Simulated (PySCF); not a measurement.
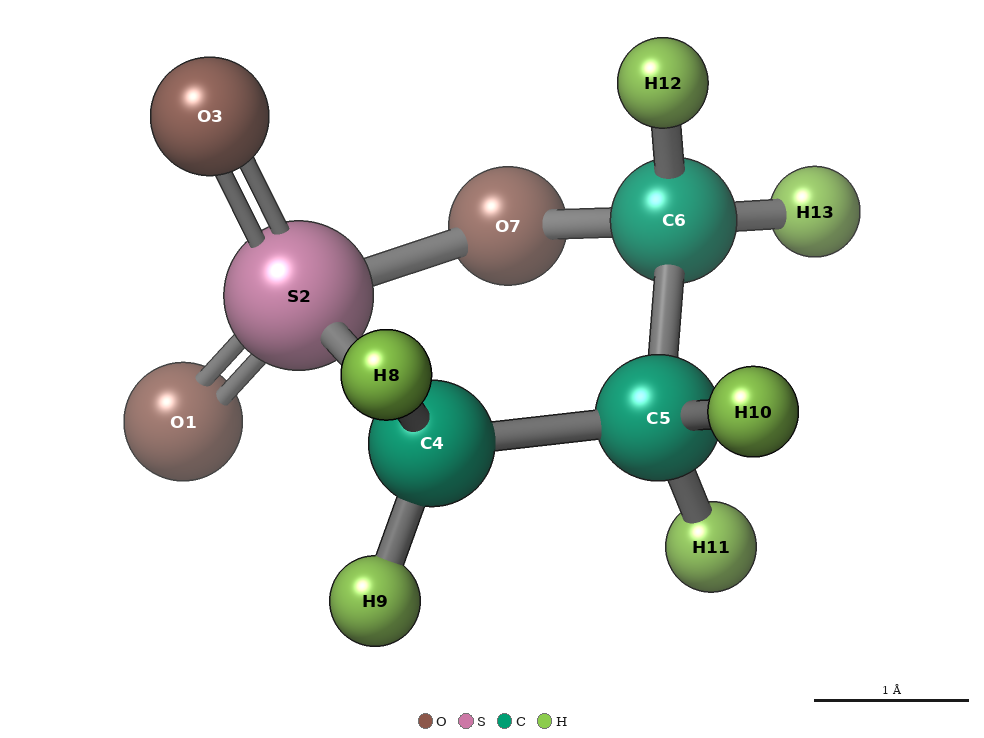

Orthographic view. Depth is shown by fading: the farther an atom, the more it takes the colour of the background. The geometry was computed by an optimisation with PBE0-D3(BJ)/def2-SVP. No frequency run is at hand to confirm it as a minimum.

Write a Z-matrix (Å, degrees) in the order of the atom numbers, with these reference atoms: 2 to 1; 3 to 2, 1; 4 to 2, 1, 3; 5 to 4, 2, 1; 6 to 5, 4, 2; 7 to 6, 5, 4; 8 to 4, 5, 6; 9 to 4, 8, 5; 10 to 5, 4, 9; 11 to 5, 10, 4; 12 to 6, 7, 2; 13 to 6, 12, 7.

```
O  
S    1   1.444
O    2   1.449   1   121.7
C    2   1.818   1   113.0   3   131.9
C    4   1.524   2   104.8   1   112.0
C    5   1.529   4   105.8   2    22.6
O    6   1.419   5   105.8   4   -42.9
H    4   1.098   5   113.9   6   -91.9
H    4   1.097   8   110.1   5   130.5
H    5   1.099   4   112.0   9   -98.0
H    5   1.100  10   108.2   4  -121.3
H    6   1.105   7   110.2   2   -75.6
H    6   1.097  12   108.9   7   117.1
```

Cost: the PBE0-D3(BJ)/def2-SVP geometry optimisation behind this (13 atoms in its input) took 88 s on one thread of Intel Xeon Platinum 8488C, with a peak memory of 0.58 GiB. The host was shared, so the time is rough.
